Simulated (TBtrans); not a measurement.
# Transmission: thiophenedithiol between two carbon chains

The transmission of thiophenedithiol between two carbon chains, at zero bias (PBE in SIESTA and TBtrans, DZP basis). The grey steps count the channels that the perfect lead has open at each energy, the most that could pass. The atoms stand where they were built, without relaxation. Both spins are treated alike.

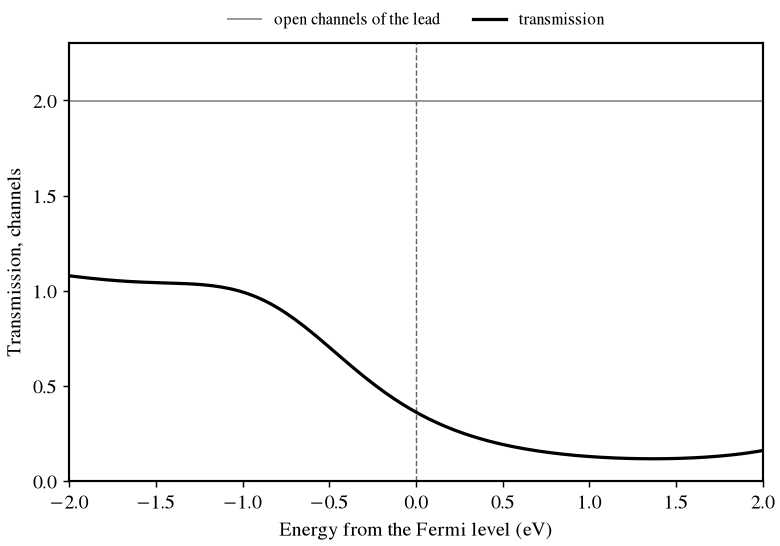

At the Fermi level the lead offers two channels for each spin, of which 0.362 gets through. That makes a conductance of 0.362 G₀ (G₀ = 2e²/h). Within this window the smallest share passes near 1.4 eV: 0.12 of two channels. The leads are straight, evenly spaced chains, which a free chain of such atoms needn't be. Semilocal functionals put molecular levels too close to the Fermi level, which as a rule makes such conductances too large.

Values given without a source come from calculations.

The run (TBtrans, transmission, PBE, H2C20S3, 25 atoms, k-mesh 1×1×2, basis DZP, transverse mesh 1×1) took 5.3 s on 2 MPI ranks of Intel Xeon 6975P-C (Granite Rapids), shared host. The earlier runs whose files it reads are not counted.
